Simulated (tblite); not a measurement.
Geometry relaxation, with input and output: C₂H₇BGeO₃ (part 1 of 4)

The run: geometry relaxation of C₂H₇BGeO₃, SMILES [GeH3][O]B1OCCO1. Method and program: GFN2-xTB geometry optimisation, gas phase (tblite 0.8.0).

It belongs to a series of runs on one base structure; here: H on B replaced by OGeH3.

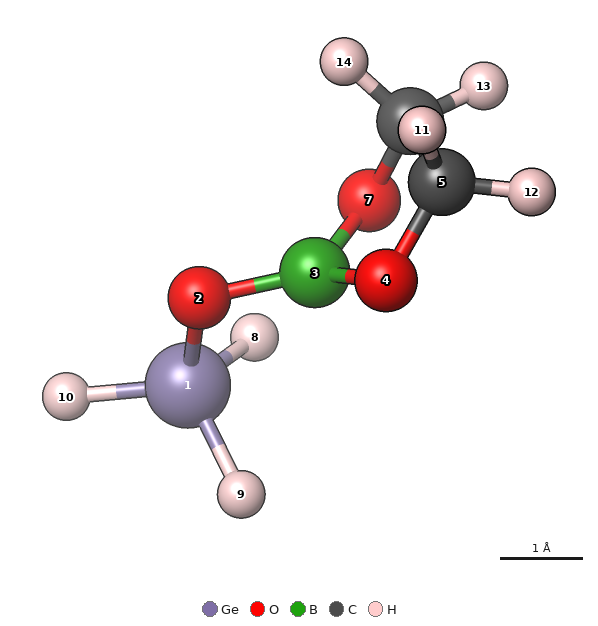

The input geometry (ball-and-stick view, seen at a tilt; atoms are numbered from 1 in the order of the input). Sticks mark near contacts. Bond lengths as drawn: B–O 1.45 to 1.48 Å, C–C 1.52 Å, C–H 1.09 to 1.11 Å, C–O 1.39 to 1.41 Å, Ge–H 1.53 to 1.55 Å and Ge–O 1.81 Å.

### Summary

```json
{"quantity": "outcome", "value": "converged"}
{"quantity": "total energy", "value": "−635.7080 eV"}
{"quantity": "hardware", "value": "1 CPU thread, shared host"}
{"quantity": "wall time", "value": "1.1 s"}
{"quantity": "peak memory", "value": "0.18 GiB"}
```

### The input
```
{"job": {"kind": "relax", "xc": "GFN2-xTB", "basis": "xTB"}, "charge": 0, "multiplicity": 1}
Ge     2.775100     0.035700     0.587700
O      1.240600     0.306200     1.510200
B      0.210200     0.359300     0.491000
O     -0.846500     1.387000     0.332800
C     -1.994200     0.634800     0.138800
C     -1.588100    -0.824800     0.064900
O     -0.214700    -0.832700    -0.256800
H      2.554900    -1.056400    -0.465300
H      3.035800     1.376200    -0.144300
H      3.880800    -0.339600     1.586500
H     -2.721100     0.741100     0.951500
H     -2.504800     0.853500    -0.820600
H     -2.136000    -1.295300    -0.751800
H     -1.692700    -1.345400     1.033400
```

The first line tells a small driver script what to run in tblite; the rest is the geometry in Å.

Launched with:
```bash
OMP_NUM_THREADS=1 python <driver script> task.json out
```

### Log
```
step      E/eV     max force
  0    -634.10126    3.614
  1    -634.49885    2.408
  2    -634.75769    1.874
  3    -634.84144    1.061
  4    -634.99003    0.895
  5    -635.05760    0.971
  6    -635.14917    0.701
  7    -635.22206    0.733
  8    -635.28388    0.649
  9    -635.33238    0.555
 10    -635.37580    0.508
 11    -635.41982    0.509
 12    -635.46026    0.519
 13    -635.50549    0.507
 14    -635.54962    0.473
 15    -635.57621    0.320
 16    -635.58728    0.210
 17    -635.59314    0.206
 18    -635.59807    0.150
 19    -635.60273    0.200
 20    -635.60580    0.146
 21    -635.60779    0.113
 22    -635.60911    0.111
 23    -635.61032    0.094
 24    -635.61122    0.077
 25    -635.61230    0.080
 26    -635.61336    0.091
 27    -635.61463    0.094
 28    -635.61608    0.095
 29    -635.61787    0.131
 30    -635.62005    0.137
 31    -635.62277    0.164
 32    -635.62615    0.180
 33    -635.63000    0.200
 34    -635.63382    0.175
 35    -635.63712    0.132
 36    -635.64002    0.138
 37    -635.64288    0.151
 38    -635.64573    0.126
 39    -635.64811    0.125
 40    -635.64981    0.122
 41    -635.65071    0.203
 42    -635.65303    0.131
 43    -635.65527    0.112
 44    -635.65735    0.112
 45    -635.65838    0.097
 46    -635.65951    0.088
 47    -635.66075    0.071
 48    -635.66205    0.076
 49    -635.66272    0.064
 50    -635.66334    0.064
 51    -635.66398    0.076
 52    -635.66467    0.074
 53    -635.66559    0.073
 54    -635.66668    0.092
 55    -635.66802    0.100
 56    -635.66954    0.124
 57    -635.67065    0.107
 58    -635.67121    0.072
 59    -635.67161    0.059
 60    -635.67204    0.062
 61    -635.67259    0.073
 62    -635.67343    0.091
 63    -635.67398    0.081
 64    -635.67439    0.055
 65    -635.67469    0.043
 66    -635.67494    0.053
 67    -635.67519    0.051
 68    -635.67542    0.036
 69    -635.67562    0.031
 70    -635.67573    0.024
 71    -635.67579    0.018
 72    -635.67582    0.018
 73    -635.67585    0.018
 74    -635.67588    0.018
 75    -635.67593    0.025
 76    -635.67602    0.029
 77    -635.67613    0.031
 78    -635.67626    0.026
 79    -635.67637    0.028
 80    -635.67648    0.030
 81    -635.67664    0.042
 82    -635.67697    0.067
 83    -635.67760    0.089
 84    -635.67851    0.100
 85    -635.67953    0.101
 86    -635.68068    0.080
 87    -635.68152    0.080
 88    -635.68264    0.101
 89    -635.68311    0.153
 90    -635.68580    0.133
 91    -635.68797    0.143
 92    -635.68947    0.207
 93    -635.69242    0.130
 94    -635.69397    0.081
 95    -635.69439    0.222
 96    -635.69729    0.074
 97    -635.69847    0.065
 98    -635.70110    0.112
 99    -635.70246    0.103
100    -635.70353    0.067
101    -635.70477    0.076
102    -635.70535    0.082
103    -635.70572    0.039
104    -635.70623    0.038
105    -635.70640    0.029
106    -635.70663    0.018
107    -635.70671    0.024
108    -635.70674    0.019
109    -635.70678    0.014
110    -635.70682    0.015
111    -635.70686    0.013
112    -635.70689    0.014
113    -635.70692    0.014
114    -635.70696    0.017
115    -635.70702    0.021
116    -635.70708    0.016
117    -635.70712    0.015
118    -635.70715    0.017
119    -635.70718    0.017
120    -635.70722    0.017
121    -635.70726    0.019
122    -635.70729    0.023
123    -635.70735    0.024
124    -635.70744    0.028
125    -635.70761    0.039
126    -635.70782    0.039
127    -635.70794    0.019
128    -635.70798    0.005
```

### Trajectory as extended XYZ (Å, eV, eV/Å), 58 of the 129 frames kept, from step=0 to step=128
```
14
Properties=species:S:1:pos:R:3:forces:R:3 step=0 energy=-634.10126
Ge    2.7751    0.0357    0.5877    0.1120   0.0860  -0.3120
O     1.2406    0.3062    1.5102   -1.4440   0.3490  -3.2950
B     0.2102    0.3593    0.4910   -0.4280  -0.1130   1.2540
O    -0.8465    1.3870    0.3328    2.2120  -1.6320   0.9450
C    -1.9942    0.6348    0.1388   -1.2920  -0.1160  -0.5540
C    -1.5881   -0.8248    0.0649    0.2260  -0.8860  -0.4640
O    -0.2147   -0.8327   -0.2568    0.8860   1.7960   1.6200
H     2.5549   -1.0564   -0.4653    0.0640   0.2340   0.3760
H     3.0358    1.3762   -0.1443    0.0340  -0.4470   0.3420
H     3.8808   -0.3396    1.5865   -0.4980   0.1830  -0.1230
H    -2.7211    0.7411    0.9515    0.1220   0.4410   0.0670
H    -2.5048    0.8535   -0.8206    0.2920   0.5730   0.2870
H    -2.1360   -1.2953   -0.7518   -0.0040  -0.4920   0.1930
H    -1.6927   -1.3454    1.0334   -0.2830   0.0250  -0.3360
14
Properties=species:S:1:pos:R:3:forces:R:3 step=2 energy=-634.75769
Ge    2.7777    0.0392    0.5713   -0.0980  -0.0030  -0.2310
O     1.1941    0.3258    1.3688    1.8010   0.5020   0.1310
B     0.1821    0.3566    0.5397   -0.8830  -0.1880  -0.5430
O    -0.7773    1.3127    0.3778   -1.2480   0.4960   0.6080
C    -2.0166    0.6250    0.1269    0.5030  -0.1210   0.2240
C    -1.5756   -0.8477    0.0473    0.0290   0.1040  -0.0830
O    -0.1836   -0.7702   -0.1872   -0.3120  -1.0750   0.0490
H     2.5585   -1.0460   -0.4478    0.0780   0.0060   0.1100
H     3.0385    1.3557   -0.1282    0.1280  -0.1180   0.1300
H     3.8548   -0.3303    1.5819   -0.4610   0.1460   0.0330
H    -2.7171    0.7643    0.9562    0.1510   0.3010  -0.0590
H    -2.4943    0.8867   -0.8170    0.2620   0.5890  -0.0200
H    -2.1346   -1.3254   -0.7494    0.2870  -0.5110  -0.1340
H    -1.7072   -1.3468    1.0176   -0.2370  -0.1280  -0.2160
14
Properties=species:S:1:pos:R:3:forces:R:3 step=4 energy=-634.99003
Ge    2.7772    0.0403    0.5521    0.4370  -0.0380  -0.2440
O     1.2585    0.3633    1.3158   -0.5640   0.4910  -0.3990
B     0.1478    0.3459    0.5399    0.8270   0.0840   0.3310
O    -0.8183    1.3144    0.4291    0.0880  -0.1850   0.4260
C    -2.0080    0.6172    0.1316   -0.4090   0.0550  -0.0610
C    -1.5764   -0.8550    0.0367   -0.4350  -0.1550   0.0410
O    -0.1889   -0.8071   -0.1597   -0.0450  -0.1340   0.2170
H     2.5644   -1.0439   -0.4372    0.0640  -0.2060  -0.1340
H     3.0484    1.3433   -0.1168    0.2730   0.1220  -0.1150
H     3.8186   -0.3186    1.5824   -0.3170   0.0890   0.0940
H    -2.7075    0.7877    0.9535   -0.1160  -0.0050  -0.0470
H    -2.4730    0.9312   -0.8135    0.3030   0.3200   0.1160
H    -2.1164   -1.3640   -0.7561    0.2230  -0.2710  -0.1800
H    -1.7272   -1.3552    1.0000   -0.3270  -0.1670  -0.0450
14
Properties=species:S:1:pos:R:3:forces:R:3 step=7 energy=-635.22206
Ge    2.8246    0.0393    0.4878   -0.0520   0.1080  -0.0690
O     1.3074    0.4872    1.1831    0.0920   0.1840   0.2420
B     0.1486    0.3364    0.5652   -0.0600  -0.0590  -0.0440
O    -0.8509    1.2675    0.5629    0.1830  -0.2870  -0.1570
C    -2.0307    0.6084    0.1378    0.0390   0.0840   0.1470
C    -1.6156   -0.8827    0.0230   -0.0310   0.0080   0.1290
O    -0.2045   -0.8545   -0.0713   -0.1570   0.3190   0.1150
H     2.5831   -1.0715   -0.4409    0.0740  -0.3210  -0.3120
H     3.1076    1.3438   -0.1193    0.5020   0.3240  -0.4250
H     3.7258   -0.2909    1.6047    0.1340  -0.0870   0.3800
H    -2.7228    0.8219    0.9467   -0.5820  -0.3350  -0.0620
H    -2.4019    1.0447   -0.7992    0.1870  -0.0910   0.0500
H    -2.0614   -1.4583   -0.7917    0.1140   0.2850  -0.1050
H    -1.8100   -1.3919    0.9692   -0.4450  -0.1330   0.1120
14
Properties=species:S:1:pos:R:3:forces:R:3 step=9 energy=-635.33238
Ge    2.8551    0.0465    0.4442   -0.1640   0.1670   0.0970
O     1.3353    0.5758    1.1260    0.3360  -0.2010  -0.0610
B     0.1591    0.3286    0.5805   -0.4190  -0.0240   0.0980
O    -0.8614    1.2241    0.6313   -0.2060   0.1870  -0.1100
C    -2.0450    0.6097    0.1528    0.1500  -0.1140   0.1830
C    -1.6465   -0.8977    0.0270    0.2020   0.1140   0.1200
O    -0.2270   -0.8661   -0.0135    0.0360  -0.0480   0.0690
H     2.6009   -1.1130   -0.4683    0.1370   0.0790  -0.0290
H     3.1845    1.3694   -0.1558    0.4360  -0.0780  -0.2990
H     3.6788   -0.2806    1.6457    0.0600  -0.0470   0.0520
H    -2.7774    0.8139    0.9358   -0.3660  -0.3040  -0.2040
H    -2.3434    1.1036   -0.7851    0.0750  -0.3020   0.0910
H    -2.0185   -1.4901   -0.8218    0.0120   0.5500   0.0750
H    -1.8952   -1.4245    0.9590   -0.2900   0.0210  -0.0810
14
Properties=species:S:1:pos:R:3:forces:R:3 step=11 energy=-635.41982
Ge    2.8636    0.0627    0.4318    0.1170   0.0230   0.0290
O     1.3512    0.6009    1.1104   -0.0560  -0.2610  -0.2820
B     0.1545    0.3269    0.5982   -0.1270   0.1290   0.1810
O    -0.8712    1.2163    0.6468   -0.2170   0.3610   0.2850
C    -2.0486    0.6050    0.1739   -0.0970  -0.1640   0.0060
C    -1.6528   -0.8957    0.0439    0.0780   0.0430   0.0470
O    -0.2375   -0.8670    0.0160    0.1370  -0.2190   0.2630
H     2.6210   -1.1330   -0.4922    0.1740   0.4000   0.2100
H     3.2633    1.3838   -0.2073    0.2250  -0.4200  -0.0590
H     3.6686   -0.2823    1.6745   -0.0800   0.0520  -0.2650
H    -2.8426    0.7749    0.9134    0.0550  -0.1210  -0.1860
H    -2.3097    1.0983   -0.7711   -0.0890  -0.2610  -0.0320
H    -1.9980   -1.4511   -0.8336   -0.1150   0.3660  -0.0070
H    -1.9624   -1.4402    0.9533   -0.0060   0.0730  -0.1900
14
Properties=species:S:1:pos:R:3:forces:R:3 step=13 energy=-635.50549
Ge    2.8783    0.0802    0.4213    0.3000  -0.1130  -0.0480
O     1.3660    0.6059    1.0701   -0.4640  -0.0120  -0.2030
B     0.1326    0.3340    0.6279    0.3950   0.1860   0.1470
O    -0.8958    1.2290    0.6841   -0.1360  -0.0700   0.3580
C    -2.0557    0.5902    0.1945   -0.1400   0.1470  -0.1520
C    -1.6498   -0.8916    0.0620   -0.1440  -0.0910  -0.0540
O    -0.2383   -0.8776    0.0701   -0.0860   0.0250   0.3880
H     2.6544   -1.1205   -0.4984    0.1540   0.3590   0.1810
H     3.3574    1.3637   -0.2610    0.0540  -0.4410   0.0880
H     3.6535   -0.2799    1.6827   -0.0770   0.1000  -0.3060
H    -2.9026    0.7288    0.8788    0.2190   0.0440  -0.0130
H    -2.2850    1.0730   -0.7613   -0.1560  -0.1750  -0.1230
H    -1.9878   -1.3854   -0.8462   -0.1070   0.0740  -0.1590
H    -2.0279   -1.4504    0.9333    0.1890  -0.0330  -0.1060
14
Properties=species:S:1:pos:R:3:forces:R:3 step=16 energy=-635.58728
Ge    2.9171    0.0911    0.3952   -0.1570   0.0120   0.1390
O     1.3763    0.6487    0.9725   -0.0480   0.2040  -0.0140
B     0.1189    0.3481    0.6695    0.0190  -0.0480   0.0240
O    -0.9418    1.2133    0.7851    0.0100  -0.1280  -0.0410
C    -2.0694    0.5843    0.2064    0.0040   0.0410   0.0110
C    -1.6636   -0.8986    0.0680   -0.1020   0.0690  -0.0080
O    -0.2558   -0.8933    0.1823   -0.1400   0.0680   0.0080
H     2.7056   -1.0871   -0.4909    0.0670  -0.0800  -0.1260
H     3.4673    1.3023   -0.3016    0.0580  -0.0840   0.0120
H     3.6095   -0.2607    1.6710    0.1320   0.0210   0.0090
H    -2.9446    0.7048    0.8460    0.0230   0.1100   0.0840
H    -2.2563    1.0666   -0.7603   -0.0480  -0.0900  -0.0360
H    -1.9691   -1.3446   -0.8801    0.0900   0.0250  -0.0480
H    -2.0947   -1.4754    0.8947    0.0930  -0.1200  -0.0150
14
Properties=species:S:1:pos:R:3:forces:R:3 step=18 energy=-635.59807
Ge    2.9134    0.0915    0.3987   -0.1340  -0.0340   0.0260
O     1.3741    0.6721    0.9571    0.0170   0.1030  -0.0070
B     0.1193    0.3466    0.6755   -0.1470  -0.0290  -0.0020
O    -0.9467    1.2012    0.7988   -0.0260   0.1350  -0.0600
C    -2.0726    0.5869    0.2077   -0.0510  -0.0560   0.0610
C    -1.6739   -0.8968    0.0669    0.0240  -0.0150   0.0250
O    -0.2672   -0.8919    0.1982    0.0710  -0.0810  -0.0880
H     2.7162   -1.0884   -0.4975    0.0470  -0.0270  -0.0520
H     3.4827    1.2885   -0.3031    0.0520  -0.0420   0.0050
H     3.6107   -0.2559    1.6699    0.1210  -0.0030   0.0590
H    -2.9455    0.7129    0.8492   -0.0130   0.0970   0.0480
H    -2.2553    1.0643   -0.7631   -0.0210  -0.0510   0.0170
H    -1.9597   -1.3437   -0.8888    0.0620   0.0680   0.0090
H    -2.0962   -1.4877    0.8884   -0.0040  -0.0650  -0.0420
14
Properties=species:S:1:pos:R:3:forces:R:3 step=20 energy=-635.60580
Ge    2.9009    0.0900    0.4069    0.0660  -0.0490  -0.0600
O     1.3684    0.6915    0.9510   -0.1170  -0.0200  -0.0170
B     0.1115    0.3454    0.6806    0.0260   0.0990  -0.0190
O    -0.9515    1.2029    0.7993   -0.0500   0.1140  -0.0590
C    -2.0783    0.5860    0.2129   -0.0470  -0.0300   0.0230
C    -1.6790   -0.8949    0.0691    0.1010  -0.1040   0.0200
O    -0.2716   -0.8924    0.2032    0.1040  -0.0260  -0.0370
H     2.7290   -1.0883   -0.5065    0.0030   0.0140   0.0330
H     3.4994    1.2715   -0.3057    0.0000  -0.0470   0.0400
H     3.6255   -0.2534    1.6710    0.0240  -0.0010   0.0140
H    -2.9487    0.7223    0.8549   -0.0310   0.0610   0.0430
H    -2.2605    1.0495   -0.7655   -0.0240   0.0030   0.0610
H    -1.9512   -1.3290   -0.8951    0.0040   0.0230   0.0010
H    -2.0947   -1.5014    0.8818   -0.0600  -0.0390  -0.0420
14
Properties=species:S:1:pos:R:3:forces:R:3 step=22 energy=-635.60911
Ge    2.8978    0.0868    0.4095    0.0650  -0.0210   0.0020
O     1.3628    0.6921    0.9543    0.0080  -0.0060  -0.0140
B     0.1074    0.3495    0.6791    0.0540   0.0860  -0.0450
O    -0.9538    1.2111    0.7907   -0.0170  -0.0140  -0.0460
C    -2.0811    0.5838    0.2154   -0.0150  -0.0090   0.0050
C    -1.6742   -0.8974    0.0708    0.0220  -0.0240  -0.0040
O    -0.2666   -0.8919    0.1986    0.0060   0.0730   0.0330
H     2.7316   -1.0866   -0.5071   -0.0170  -0.0220   0.0240
H     3.5004    1.2641   -0.3033   -0.0010  -0.0150   0.0290
H     3.6350   -0.2538    1.6707   -0.0240   0.0030  -0.0150
H    -2.9493    0.7278    0.8598   -0.0110   0.0110   0.0360
H    -2.2669    1.0414   -0.7645   -0.0440   0.0120   0.0410
H    -1.9509   -1.3212   -0.8957    0.0060  -0.0240  -0.0190
H    -2.0928   -1.5063    0.8794   -0.0320  -0.0510  -0.0250
14
Properties=species:S:1:pos:R:3:forces:R:3 step=25 energy=-635.61230
Ge    2.9021    0.0813    0.4098   -0.0380   0.0100   0.0150
O     1.3646    0.7022    0.9455    0.0600   0.0020  -0.0310
B     0.1084    0.3627    0.6726    0.0010  -0.0100  -0.0250
O    -0.9593    1.2150    0.7847    0.0300   0.0330  -0.0110
C    -2.0874    0.5799    0.2197    0.0080   0.0160   0.0110
C    -1.6713   -0.9025    0.0712   -0.0440   0.0600  -0.0020
O    -0.2639   -0.8848    0.2044   -0.0430   0.0050   0.0140
H     2.7335   -1.0913   -0.5055   -0.0200  -0.0330   0.0230
H     3.5069    1.2553   -0.2978    0.0270   0.0250  -0.0090
H     3.6362   -0.2524    1.6714   -0.0200  -0.0190   0.0230
H    -2.9516    0.7361    0.8693    0.0280  -0.0740   0.0110
H    -2.2761    1.0411   -0.7572   -0.0710  -0.0220   0.0030
H    -1.9439   -1.3219   -0.9005    0.0400   0.0100   0.0170
H    -2.0989   -1.5212    0.8702    0.0420  -0.0020  -0.0360
```

Hardware: one thread of Arm Neoverse N1. The machine was shared with other jobs.
